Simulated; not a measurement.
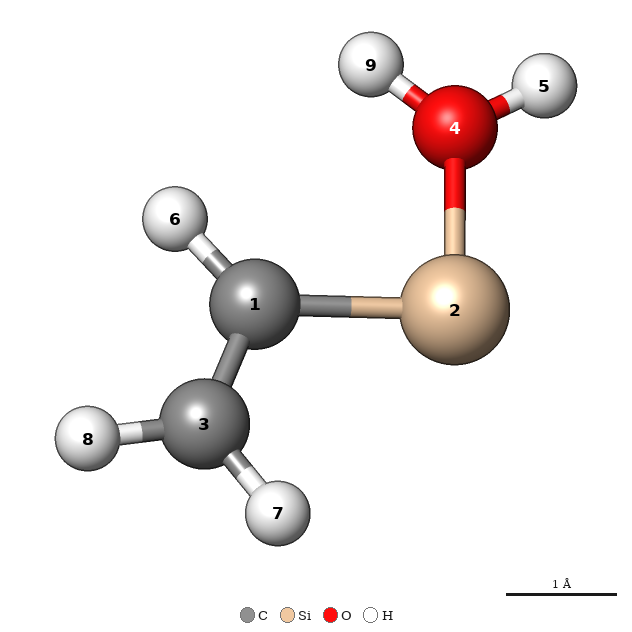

Numbered structure. State: charge +1, singlet. Computed geometry: PBE-D4/def2-SVP optimisation. No frequency run is at hand to confirm it as a minimum.

### How are the neighbours of atom 3 arranged?

C3 has 3 neighbours (C1 at 1.36, H7 at 1.11, H8 at 1.11 Å); the arrangement is trigonal planar.

### What is the geometry at C1?

C1 has 3 neighbours (Si2 at 1.85, C3 at 1.36, H6 at 1.11 Å); the arrangement is trigonal planar.

### Describe the coordination of atom 2.

Si2 has 2 neighbours (C1 at 1.85, O4 at 1.94 Å); the arrangement is bent.

### How are the neighbours of atom 4 arranged?

O4 has 3 neighbours (Si2 at 1.94, H5 at 0.98, H9 at 0.99 Å); the arrangement is trigonal planar.

### What is the dihedral angle C3–C1–Si2–O4?

177° in size, that is anti.

Time and hardware: the run behind this (9 atoms in its input) took 28 s (wall time) on 2 threads of Arm Neoverse V1. The host was shared, so the time is rough. The program was a development build.
